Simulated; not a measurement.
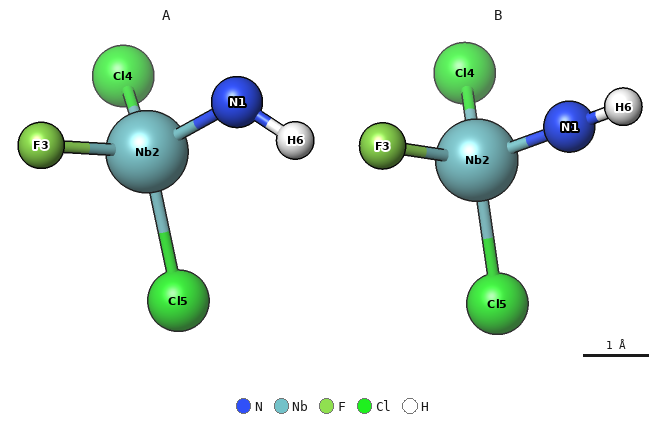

Two geometries of NbNHCl$_{2}$F (coarse preliminary run), drawn at one scale. One is the start of a relaxation, the other its converged end. A ball-and-stick model, seen from a free direction.

All numbers below come from RKS PBE-D4/def2-SVP. Set-up: force threshold 0.03 eV/Å; at most 200 steps.

Q: Which geometry has the lower energy?

A: Structure B is the relaxed one. The start comes from a force field. The energy falls by 0.941 eV in 7 accepted moves (8 points after the start). The largest force component goes from 3.1 to 0.0072 eV/Å. The line search rejected the trial step at point 5 of the run, counted from 0. The atom that moves furthest after the best rigid fit is H6 (0.54 Å). By element the largest moves are H 0.54 Å, N 0.42 Å, Cl 0.22 Å, F 0.16 Å, Nb 0.14 Å. Among the contacts that change: N1–Nb2 1.877 → 1.744 Å, Nb2–Cl5 2.407 → 2.308 Å, Nb2–F3 1.955 → 1.873 Å, N1–H6 1.092 → 1.025 Å. Among the angles between lasting bonds that change: Nb2–N1–H6 118.7° → 179.4°, N1–Nb2–Cl4 111.6° → 106.9°, N1–Nb2–Cl5 110.9° → 106.9°. The run took 8.5 s on 4 threads of Intel Xeon Platinum 8488C, on a shared host.
